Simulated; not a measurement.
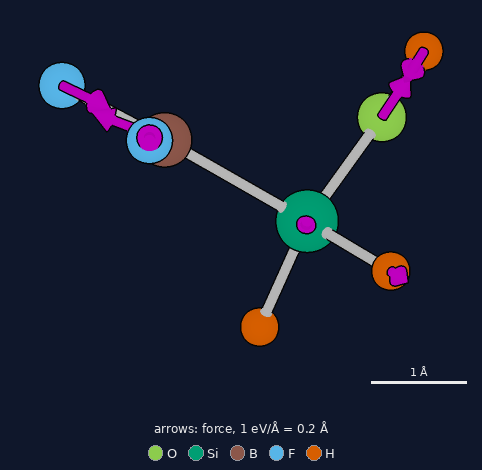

Starting geometry of BSiH3OF2 (coarse preliminary run) with the computed forces as purple arrows. A ball-and-stick model, seen at a tilt.

The start comes from a force field.

The calculation used an electronic-structure code, RKS PBE-D4/def2-SVP.

Input file:
```yaml
crystal:
  periodic: [false, false, false]
  atoms:
    - {symbol: O, position_ang: [-0.763600, 0.649100, 1.501700]}
    - {symbol: Si, position_ang: [-0.008300, -0.493600, 0.545500]}
    - {symbol: B, position_ang: [0.547200, 0.299200, -1.141300]}
    - {symbol: F, position_ang: [0.175100, -0.223000, -2.385500]}
    - {symbol: F, position_ang: [1.491800, 1.412000, -1.135600]}
    - {symbol: H, position_ang: [-1.662200, 0.876700, 1.008300]}
    - {symbol: H, position_ang: [1.192800, -0.985900, 1.287900]}
    - {symbol: H, position_ang: [-0.880600, -1.591700, 0.263200]}
basis:
  gaussian: {orbitals: def2-SVP}
hamiltonian: {xc: pbe, dispersion: d4}
relax: {f_tol: 0.03, max_steps: 200}
```

Command:
```bash
dft run in.yaml --threads 2 --pin off --events-out ev --progress --plain --max-ram 4352MiB
```

### Is this structure relaxed? If not, where do the atoms go?

It isn't relaxed: the largest force vector, on B3, is 4.30 eV/Å. The final displacements follow the starting forces only in part (cosine between the two patterns 0.35). Over 18 accepted moves (21 points after the start) the energy falls by 16.8 kcal/mol. The largest force component goes from 3.1 to 0.019 eV/Å. The line search rejected the trial steps at points 2, 8, 20 of the run, counted from 0. The forces were under the threshold at step 18 (counted from 0), but the run went on from there. The atom that moves furthest after the best rigid fit is F5 (1.27 Å). By element the largest moves are F 1.27 Å, H 0.73 Å, O 0.16 Å, Si 0.13 Å, B 0.05 Å. Near-neighbour distances that change, for instance: B3–F5 1.460 → 1.336 Å, Si2–B3 1.945 → 2.041 Å, Si2–H8 1.431 → 1.512 Å, O1–H6 1.050 → 0.973 Å. Bond angles that change, for instance: Si2–O1–H6 105.4° → 113.7°, H7–Si2–H8 109.6° → 107.4°. Among other motions, groups turn about Si2–B3 by about 70°, O1–Si2 by about 30°. The run took 33 s on 2 threads of Arm Neoverse V1 (shared host).
